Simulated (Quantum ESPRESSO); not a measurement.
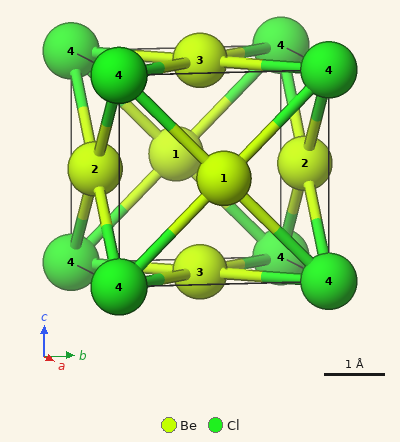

**Figure 1.** The input geometry (ball-and-stick view of the cell of the calculation, seen slightly off an axis; atoms are numbered from 1 in the order of the input). An atom can appear more than once, as a periodic image.

Relaxation of cell and atoms, with input and output: Be3Cl (part 1 of 2)

The run: relaxation of cell and atoms of Be3Cl (P4/mmm, 4 atoms in the cell). Method and program: Kohn-Sham DFT of a periodic cell, BLYP with D3, GBRV 1.5 PBE, no spin polarisation (Quantum ESPRESSO 7.5).

The structure was made by swapping elements on the sites of another compound; it need not be a known phase.

Log:
```
This program is part of the open-source Quantum ESPRESSO suite
     for quantum simulation of materials; please cite
         "P. Giannozzi et al., J. Phys.:Condens. Matter 21 395502 (2009);
         "P. Giannozzi et al., J. Phys.:Condens. Matter 29 465901 (2017);
         "P. Giannozzi et al., J. Chem. Phys. 152 154105 (2020);
          URL
     in publications or presentations arising from this work. More details at

     IMPORTANT: XC functional enforced from input :
     Exchange-correlation= BLYP
                           (   1   3   1   3   0   0   0)
     Any further DFT definition will be discarded
     Please, verify this is what you really want

     Message from routine setup:
     using ibrav=0 with symmetry is DISCOURAGED, use correct ibrav instead

     G-vector sticks info
     --------------------
     sticks:   dense  smooth     PW     G-vecs:    dense   smooth      PW
     Sum        1353     673    213                36985    13125    2147

     Using Slab Decomposition

     bravais-lattice index     =            0
     lattice parameter (alat)  =       6.8655  a.u.
     unit-cell volume          =     320.2865 (a.u.)^3
     number of atoms/cell      =            4
     number of atomic types    =            2
     number of electrons       =        19.00
     number of Kohn-Sham states=           16
     kinetic-energy cutoff     =      45.0000  Ry
     charge density cutoff     =     360.0000  Ry
     scf convergence threshold =      8.0E-10
     mixing beta               =       0.5000
     number of iterations used =            8  plain     mixing
     energy convergence thresh.=      1.0E-05
     force convergence thresh. =      4.0E-04
     press convergence thresh. =      3.0E-01
     Exchange-correlation= BLYP
                           (   1   3   1   3   0   0   0)
     nstep                     =           40

     celldm(1)=   6.865548  celldm(2)=   0.000000  celldm(3)=   0.000000
     celldm(4)=   0.000000  celldm(5)=   0.000000  celldm(6)=   0.000000

     crystal axes: (cart. coord. in units of alat)
               a(1) = (   1.000000   0.000000   0.000000 )
               a(2) = (   0.000000   1.000000   0.000000 )
               a(3) = (   0.000000   0.000000   0.989721 )

     reciprocal axes: (cart. coord. in units 2 pi/alat)
               b(1) = (  1.000000  0.000000  0.000000 )
               b(2) = (  0.000000  1.000000  0.000000 )
               b(3) = (  0.000000  0.000000  1.010385 )

     PseudoPot. # 1 for Be read from file:
     be_pbe_v1.4.uspp.F.UPF
     Pseudo is Ultrasoft, Zval =  4.0
     Generated by new atomic code, or converted to UPF format
     Using radial grid of  769 points,  6 beta functions with:
                l(1) =   0
                l(2) =   0
                l(3) =   0
                l(4) =   1
                l(5) =   1
                l(6) =   2
     Q(r) pseudized with 10 coefficients,  rinner =    1.000   1.000   1.000
                                                       1.000   1.000

     PseudoPot. # 2 for Cl read from file:
     cl_pbe_v1.4.uspp.F.UPF
     Pseudo is Ultrasoft + core correction, Zval =  7.0
     Generated by new atomic code, or converted to UPF format
     Using radial grid of  909 points,  6 beta functions with:
                l(1) =   0
                l(2) =   0
                l(3) =   1
                l(4) =   1
                l(5) =   2
                l(6) =   2
     Q(r) pseudized with  8 coefficients,  rinner =    1.300   1.300   1.300
                                                       1.300   1.300

     atomic species   valence    mass     pseudopotential
     Be                4.00     9.01220     Be( 1.00)
     Cl                7.00    35.45000     Cl( 1.00)

     16 Sym. Ops., with inversion, found

   Cartesian axes

     site n.     atom                  positions (alat units)
         1        Be     tau(   1) = (   0.0000000   0.5000000   0.4948607  )
         2        Be     tau(   2) = (   0.5000000   0.0000000   0.4948607  )
         3        Be     tau(   3) = (   0.5000000   0.5000000   0.0000000  )
         4        Cl     tau(   4) = (   0.0000000   0.0000000   0.0000000  )

     --------------------------------------------
     DFT-D3 Dispersion Correction (3-body terms):
     --------------------------------------------
       Reference C6 values for interpolation:

         atom   Coordination number   C6
         Be         0.000           514.97
         Be         0.981           271.69
         Be         1.970           110.27
         Cl         0.000           184.69
         Cl         0.997           180.80

       Values used:

         atom   Coordination number  R0_AB[au]  C6      C8
         Be         5.506            2.927    110.27   4913.22
         Be         5.506            2.927    110.27   4913.22
         Be         5.502            2.927    110.27   4913.22
         Cl         6.373            2.933    180.80   7543.49

         Molecular C6 ( Ry / a.u.^6 ) =      1992.62

     number of k points=    40  Fermi-Dirac smearing, width (Ry)=  0.0147
                       cart. coord. in units 2pi/alat
        k(    1) = (   0.0000000   0.0000000   0.0000000), wk =   0.0058309
        k(    2) = (   0.0000000   0.0000000   0.1443408), wk =   0.0116618
        k(    3) = (   0.0000000   0.0000000   0.2886815), wk =   0.0116618
        k(    4) = (   0.0000000   0.0000000   0.4330223), wk =   0.0116618
        k(    5) = (   0.0000000   0.1428571   0.0000000), wk =   0.0233236
        k(    6) = (   0.0000000   0.1428571   0.1443408), wk =   0.0466472
        k(    7) = (   0.0000000   0.1428571   0.2886815), wk =   0.0466472
        k(    8) = (   0.0000000   0.1428571   0.4330223), wk =   0.0466472
        k(    9) = (   0.0000000   0.2857143   0.0000000), wk =   0.0233236
        k(   10) = (   0.0000000   0.2857143   0.1443408), wk =   0.0466472
        k(   11) = (   0.0000000   0.2857143   0.2886815), wk =   0.0466472
        k(   12) = (   0.0000000   0.2857143   0.4330223), wk =   0.0466472
        k(   13) = (   0.0000000   0.4285714   0.0000000), wk =   0.0233236
        k(   14) = (   0.0000000   0.4285714   0.1443408), wk =   0.0466472
        k(   15) = (   0.0000000   0.4285714   0.2886815), wk =   0.0466472
        k(   16) = (   0.0000000   0.4285714   0.4330223), wk =   0.0466472
        k(   17) = (   0.1428571   0.1428571   0.0000000), wk =   0.0233236
        k(   18) = (   0.1428571   0.1428571   0.1443408), wk =   0.0466472
        k(   19) = (   0.1428571   0.1428571   0.2886815), wk =   0.0466472
        k(   20) = (   0.1428571   0.1428571   0.4330223), wk =   0.0466472
        k(   21) = (   0.1428571   0.2857143   0.0000000), wk =   0.0466472
        k(   22) = (   0.1428571   0.2857143   0.1443408), wk =   0.0932945
        k(   23) = (   0.1428571   0.2857143   0.2886815), wk =   0.0932945
        k(   24) = (   0.1428571   0.2857143   0.4330223), wk =   0.0932945
        k(   25) = (   0.1428571   0.4285714   0.0000000), wk =   0.0466472
        k(   26) = (   0.1428571   0.4285714   0.1443408), wk =   0.0932945
        k(   27) = (   0.1428571   0.4285714   0.2886815), wk =   0.0932945
        k(   28) = (   0.1428571   0.4285714   0.4330223), wk =   0.0932945
        k(   29) = (   0.2857143   0.2857143   0.0000000), wk =   0.0233236
        k(   30) = (   0.2857143   0.2857143   0.1443408), wk =   0.0466472
        k(   31) = (   0.2857143   0.2857143   0.2886815), wk =   0.0466472
        k(   32) = (   0.2857143   0.2857143   0.4330223), wk =   0.0466472
        k(   33) = (   0.2857143   0.4285714   0.0000000), wk =   0.0466472
        k(   34) = (   0.2857143   0.4285714   0.1443408), wk =   0.0932945
        k(   35) = (   0.2857143   0.4285714   0.2886815), wk =   0.0932945
        k(   36) = (   0.2857143   0.4285714   0.4330223), wk =   0.0932945
        k(   37) = (   0.4285714   0.4285714   0.0000000), wk =   0.0233236
        k(   38) = (   0.4285714   0.4285714   0.1443408), wk =   0.0466472
        k(   39) = (   0.4285714   0.4285714   0.2886815), wk =   0.0466472
        k(   40) = (   0.4285714   0.4285714   0.4330223), wk =   0.0466472

     Dense  grid:    36985 G-vectors     FFT dimensions: (  45,  45,  45)

     Smooth grid:    13125 G-vectors     FFT dimensions: (  30,  30,  30)

     Initial potential from superposition of free atoms

     starting charge      18.9995, renormalised to      19.0000

     negative rho (up, down):  1.423E-02 0.000E+00
     Starting wfcs are   19 randomized atomic wfcs

     Self-consistent Calculation

     iteration #  1     ecut=    45.00 Ry     beta= 0.50
     Davidson diagonalization with overlap
     ethr =  1.00E-02,  avg # of iterations =  2.9

     Threshold (ethr) on eigenvalues was too large:
     Diagonalizing with lowered threshold

     Davidson diagonalization with overlap
     ethr =  3.58E-04,  avg # of iterations =  2.5

     negative rho (up, down):  1.456E-02 0.000E+00

     total energy              =    -117.58880143 Ry
     estimated scf accuracy    <       0.06346330 Ry

     iteration #  2     ecut=    45.00 Ry     beta= 0.50
     Davidson diagonalization with overlap
     ethr =  3.34E-04,  avg # of iterations =  2.1

     negative rho (up, down):  1.499E-02 0.000E+00

     total energy              =    -117.60431244 Ry
     estimated scf accuracy    <       0.01035618 Ry

     iteration #  3     ecut=    45.00 Ry     beta= 0.50
     Davidson diagonalization with overlap
     ethr =  5.45E-05,  avg # of iterations =  3.5

     negative rho (up, down):  1.526E-02 0.000E+00

     total energy              =    -117.60616312 Ry
     estimated scf accuracy    <       0.00075512 Ry

     iteration #  4     ecut=    45.00 Ry     beta= 0.50
     Davidson diagonalization with overlap
     ethr =  3.97E-06,  avg # of iterations =  5.6

     negative rho (up, down):  1.524E-02 0.000E+00

     total energy              =    -117.60635404 Ry
     estimated scf accuracy    <       0.00003263 Ry

     iteration #  5     ecut=    45.00 Ry     beta= 0.50
     Davidson diagonalization with overlap
     ethr =  1.72E-07,  avg # of iterations =  3.7

     negative rho (up, down):  1.524E-02 0.000E+00

     total energy              =    -117.60636729 Ry
     estimated scf accuracy    <       0.00001261 Ry

     iteration #  6     ecut=    45.00 Ry     beta= 0.50
     Davidson diagonalization with overlap
     ethr =  6.64E-08,  avg # of iterations =  2.0

     negative rho (up, down):  1.523E-02 0.000E+00

     total energy              =    -117.60636960 Ry
     estimated scf accuracy    <       0.00000011 Ry

     iteration #  7     ecut=    45.00 Ry     beta= 0.50
     Davidson diagonalization with overlap
     ethr =  5.82E-10,  avg # of iterations =  4.4

     negative rho (up, down):  1.523E-02 0.000E+00

     total energy              =    -117.60636971 Ry
     estimated scf accuracy    <       0.00000004 Ry

     iteration #  8     ecut=    45.00 Ry     beta= 0.50
     Davidson diagonalization with overlap
     ethr =  1.92E-10,  avg # of iterations =  1.9

     negative rho (up, down):  1.523E-02 0.000E+00

     total energy              =    -117.60636971 Ry
     estimated scf accuracy    <          3.1E-09 Ry

     iteration #  9     ecut=    45.00 Ry     beta= 0.50
     Davidson diagonalization with overlap
     ethr =  1.64E-11,  avg # of iterations =  3.4

     negative rho (up, down):  1.523E-02 0.000E+00

     End of self-consistent calculation

          k = 0.0000 0.0000 0.0000 (  1623 PWs)   bands (ev):

   -93.2600 -93.2573 -93.2215 -10.3254   1.6882   1.6882   1.7668   2.8754
     9.6422   9.7852  10.5818  10.5818  10.6565  15.0060  15.0060  15.0205

          k = 0.0000 0.0000 0.1443 (  1659 PWs)   bands (ev):

   -93.2600 -93.2574 -93.2215 -10.2681   0.8355   1.7942   1.7942   3.6548
     9.5190   9.6701  10.2800  10.2800  11.1010  14.1482  14.1482  14.7847

          k = 0.0000 0.0000 0.2887 (  1654 PWs)   bands (ev):

   -93.2599 -93.2574 -93.2216 -10.1328  -0.3140   2.0579   2.0579   4.6350
     8.3460   9.4479   9.4479   9.7370  13.0191  13.7815  13.7815  14.3153

          k = 0.0000 0.0000 0.4330 (  1638 PWs)   bands (ev):

   -93.2599 -93.2574 -93.2216 -10.0168  -0.9985   2.3030   2.3030   5.5994
     7.0963   8.7283   8.7283   9.7957  13.9798  14.0178  14.0178  15.5046

          k = 0.0000 0.1429 0.0000 (  1639 PWs)   bands (ev):

   -93.2598 -93.2575 -93.2215 -10.2717   0.7837   1.7897   1.8667   3.6566
     9.4402   9.7753  10.2507  10.3504  10.9817  14.2142  14.2176  14.7916

          k = 0.0000 0.1429 0.1443 (  1643 PWs)   bands (ev):

   -93.2598 -93.2575 -93.2215 -10.2147   0.7000   1.2625   1.8926   4.2941
     8.8224   9.9015  10.1229  10.1982  11.7295  13.3660  13.5534  15.2099

          k = 0.0000 0.1429 0.2887 (  1638 PWs)   bands (ev):

   -93.2598 -93.2575 -93.2216 -10.0802  -0.2071   1.3432   2.1474   5.1318
     7.5318   9.5596   9.8518  10.2145  12.8298  13.3198  13.3747  15.0269

          k = 0.0000 0.1429 0.4330 (  1633 PWs)   bands (ev):

   -93.2598 -93.2575 -93.2216  -9.9650  -0.8723   1.6196   2.3826   5.7266
     6.6232   8.9325   9.3922  10.1732  13.0510  13.7896  14.5007  15.6234

          k = 0.0000 0.2857 0.0000 (  1639 PWs)   bands (ev):

   -93.2595 -93.2579 -93.2215 -10.1452  -0.3385   2.0413   2.1138   4.6568
     8.3234   9.3995   9.5333   9.8254  12.8183  13.8790  13.8953  14.3647

          k = 0.0000 0.2857 0.1443 (  1633 PWs)   bands (ev):

   -93.2594 -93.2579 -93.2215 -10.0890  -0.2252   1.3766   2.1354   5.1485
     7.5466   9.5230   9.8790  10.2810  12.8936  13.1819  13.4187  15.1024

          k = 0.0000 0.2857 0.2887 (  1625 PWs)   bands (ev):

   -93.2594 -93.2579 -93.2216  -9.9565  -0.0717   0.4307   2.3660   5.2058
     6.9917   9.7076  10.2699  10.6813  11.7307  13.3681  14.1523  15.5729

          k = 0.0000 0.2857 0.4330 (  1635 PWs)   bands (ev):

   -93.2594 -93.2579 -93.2216  -9.8434  -0.5381   0.5478   2.5750   4.5721
     7.2766   9.5246  10.1518  10.7006  11.6634  14.0312  14.1969  14.8644

          k = 0.0000 0.4286 0.0000 (  1638 PWs)   bands (ev):

   -93.2590 -93.2584 -93.2215 -10.0371  -1.0036   2.2740   2.3416   5.6233
     7.1084   8.6918   8.8401   9.8717  14.0558  14.1054  14.1151  15.2779

          k = 0.0000 0.4286 0.1443 (  1629 PWs)   bands (ev):

   -93.2589 -93.2584 -93.2215  -9.9817  -0.8719   1.6364   2.3584   5.7620
     6.6446   8.9018   9.4282  10.2762  13.1021  13.8608  14.5475  15.5310

          k = 0.0000 0.4286 0.2887 (  1629 PWs)   bands (ev):

   -93.2589 -93.2584 -93.2216  -9.8513  -0.5217   0.5317   2.5631   4.5992
     7.2772   9.5115  10.1204  10.8065  11.6644  14.0889  14.2623  14.8440

          k = 0.0000 0.4286 0.4330 (  1637 PWs)   bands (ev):

   -93.2589 -93.2584 -93.2216  -9.7401  -0.2015  -0.1014   2.7455   3.6592
     7.8135  10.3159  10.5505  10.6391  10.8821  12.6151  14.1672  15.7703

          k = 0.1429 0.1429 0.0000 (  1643 PWs)   bands (ev):

   -93.2597 -93.2576 -93.2215 -10.2183   0.6749   1.2311   1.9635   4.2999
     8.7901   9.8337  10.2132  10.2395  11.6597  13.4198  13.6243  15.1893

          k = 0.1429 0.1429 0.1443 (  1644 PWs)   bands (ev):

   -93.2597 -93.2576 -93.2215 -10.1615   0.6469   1.3300   1.3643   4.8656
     8.4574   9.7215   9.7831  11.0069  11.0800  13.5456  13.6268  15.5992

          k = 0.1429 0.1429 0.2887 (  1639 PWs)   bands (ev):

   -93.2597 -93.2576 -93.2216 -10.0276  -0.1014   1.3206   1.5747   5.4912
     7.5125   9.0191  10.0923  10.5116  11.8318  13.9793  13.9934  15.5489

          k = 0.1429 0.1429 0.4330 (  1633 PWs)   bands (ev):

   -93.2596 -93.2576 -93.2216  -9.9130  -0.7508   1.6124   1.8005   5.5038
     7.1585   8.2816  10.2831  10.4981  11.8005  14.3284  14.5952  15.1248

          k = 0.1429 0.2857 0.0000 (  1632 PWs)   bands (ev):

   -93.2594 -93.2579 -93.2215 -10.0926  -0.2298   1.3278   2.2022   5.1554
     7.5073   9.6502   9.8174  10.2665  12.9213  13.1803  13.4753  15.0383

          k = 0.1429 0.2857 0.1443 (  1637 PWs)   bands (ev):

   -93.2594 -93.2580 -93.2216 -10.0365  -0.1179   1.3287   1.5880   5.5049
     7.5173   9.0317  10.0820  10.6009  11.8228  13.8629  14.0990  15.6040

          k = 0.1429 0.2857 0.2887 (  1630 PWs)   bands (ev):

   -93.2593 -93.2580 -93.2216  -9.9042   0.0370   0.5139   1.6946   5.2491
     7.6855   9.0141   9.5484  11.0345  11.6700  13.8666  14.3686  15.0333

          k = 0.1429 0.2857 0.4330 (  1631 PWs)   bands (ev):

   -93.2593 -93.2579 -93.2216  -9.7912  -0.4320   0.6262   1.9144   4.5965
     8.0310   8.4412  10.0642  11.1198  11.5351  12.6539  15.1421  15.8904

          k = 0.1429 0.4286 0.0000 (  1633 PWs)   bands (ev):

   -93.2589 -93.2584 -93.2216  -9.9854  -0.8755   1.5914   2.4208   5.7360
     6.6452   9.0446   9.3761  10.2280  13.1312  13.8965  14.5674  15.4708

          k = 0.1429 0.4286 0.1443 (  1629 PWs)   bands (ev):

   -93.2589 -93.2584 -93.2216  -9.9299  -0.7485   1.6059   1.7999   5.5211
     7.1896   8.3116  10.2767  10.5819  11.8454  14.4195  14.6954  15.2104

          k = 0.1429 0.4286 0.2887 (  1634 PWs)   bands (ev):

   -93.2589 -93.2584 -93.2216  -9.7991  -0.4138   0.6092   1.9027   4.6176
     8.0411   8.4399  10.0768  11.1022  11.6038  12.7075  15.1860  15.8732

          k = 0.1429 0.4286 0.4330 (  1635 PWs)   bands (ev):

   -93.2589 -93.2584 -93.2216  -9.6876  -0.1157  -0.0235   2.0878   3.8010
     8.5990   9.1375   9.2089  10.8797  11.8811  11.9471  15.6897  16.5941

          k = 0.2857 0.2857 0.0000 (  1626 PWs)   bands (ev):

   -93.2591 -93.2582 -93.2216  -9.9692  -0.0879   0.4147   2.4179   5.1859
     7.0237   9.8181  10.2395  10.6777  11.8085  13.4798  14.0843  15.6244

          k = 0.2857 0.2857 0.1443 (  1626 PWs)   bands (ev):

   -93.2591 -93.2582 -93.2216  -9.9131   0.0257   0.5029   1.7245   5.2309
     7.7174   9.0822   9.5609  11.0612  11.6259  13.9206  14.5011  14.9601

          k = 0.2857 0.2857 0.2887 (  1632 PWs)   bands (ev):

   -93.2591 -93.2582 -93.2216  -9.7812   0.2398   0.7171   0.7196   4.9616
     8.3392   8.3446   9.0497  11.6592  11.7746  12.1163  15.9301  16.1125

          k = 0.2857 0.2857 0.4330 (  1643 PWs)   bands (ev):

   -93.2591 -93.2582 -93.2216  -9.6686  -0.1611   0.7493   0.9170   4.4855
     7.5478   8.4736   9.8855  10.7144  11.7608  12.2764  16.7131  17.3315

          k = 0.2857 0.4286 0.0000 (  1633 PWs)   bands (ev):

   -93.2588 -93.2585 -93.2216  -9.8641  -0.5357   0.5209   2.6120   4.5475
     7.3528   9.6376  10.1367  10.7307  11.7401  14.1406  14.3001  14.9288

          k = 0.2857 0.4286 0.1443 (  1630 PWs)   bands (ev):

   -93.2588 -93.2585 -93.2216  -9.8082  -0.4239   0.6037   1.9295   4.5798
     8.0997   8.5071  10.1120  11.1207  11.5452  12.7486  15.2708  15.9437

          k = 0.2857 0.4286 0.2887 (  1633 PWs)   bands (ev):

   -93.2588 -93.2585 -93.2216  -9.6766  -0.1376   0.7338   0.9022   4.4864
     7.5659   8.4845   9.9307  10.7475  11.8521  12.1916  16.8248  17.4137

          k = 0.2857 0.4286 0.4330 (  1628 PWs)   bands (ev):

   -93.2588 -93.2585 -93.2216  -9.5644   0.0954   0.1672   1.0154   4.1703
     7.6156   7.8859   9.1495  10.8077  12.3983  12.5617  17.6582  18.0931

          k = 0.4286 0.4286 0.0000 (  1634 PWs)   bands (ev):

   -93.2587 -93.2586 -93.2216  -9.7610  -0.2055  -0.1125   2.7813   3.6197
     7.9182  10.4225  10.5615  10.6299  10.9707  12.7122  14.3606  15.8082

          k = 0.4286 0.4286 0.1443 (  1626 PWs)   bands (ev):

   -93.2587 -93.2586 -93.2216  -9.7048  -0.1143  -0.0304   2.1015   3.7667
     8.6842   9.2368   9.2472  10.9447  11.8993  11.9333  15.8658  16.6275

          k = 0.4286 0.4286 0.2887 (  1626 PWs)   bands (ev):

   -93.2587 -93.2586 -93.2216  -9.5725   0.1115   0.1705   0.9938   4.1515
     7.6422   7.8987   9.1915  10.9455  12.3981  12.4570  17.8320  18.1162
```

Time and hardware: the BLYP+D3 cell relaxation behind this (4 atoms in its input) took 7 min (wall time) on one thread of Intel Xeon Platinum 8488C (Sapphire Rapids). Launch command: `OMP_NUM_THREADS=1 pw.x -in pw.in > pw.out`. The host was shared with other jobs, which can slow a run.
